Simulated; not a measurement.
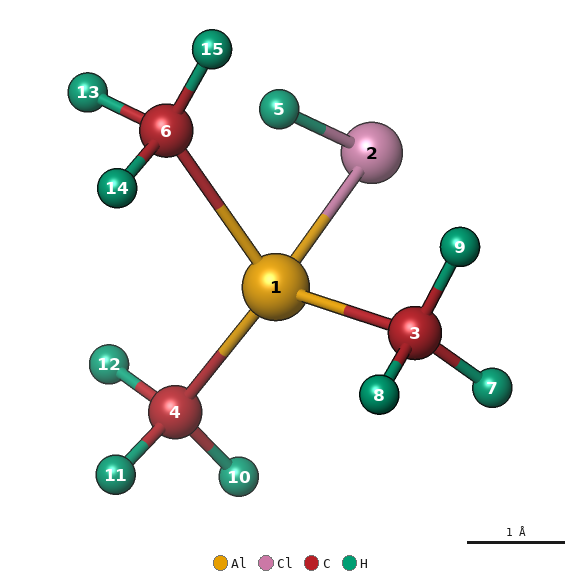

Source: calculation with the program.

The view is orthographic, and the bar gives the scale. Geometry: start.

Reconstruct the coordinates (Å) as seen: x to the right, y up, z towards the viewer, origin at the mean of the atomic positions.

```xyz
15
C3H10AlCl
Al   0.17  -0.14  -0.13
Cl   1.16   1.24  -1.70
C    1.60  -0.62   1.12
C   -0.87  -1.43  -1.17
H    0.20   1.70  -0.83
C   -0.97   1.48   0.51
H    2.40  -1.18   0.61
H    1.24  -1.25   1.94
H    2.07   0.27   1.57
H   -0.22  -2.10  -1.76
H   -1.49  -2.08  -0.52
H   -1.56  -0.94  -1.88
H   -1.78   1.87  -0.12
H   -1.47   0.88   1.30
H   -0.49   2.32   1.05
```

Cost: the PBE0-D4/def2-SVP run behind this (15 atoms in its input) took 71 s of wall time on 8 threads of AMD EPYC 7B13. The host was shared, and the program was a development build.
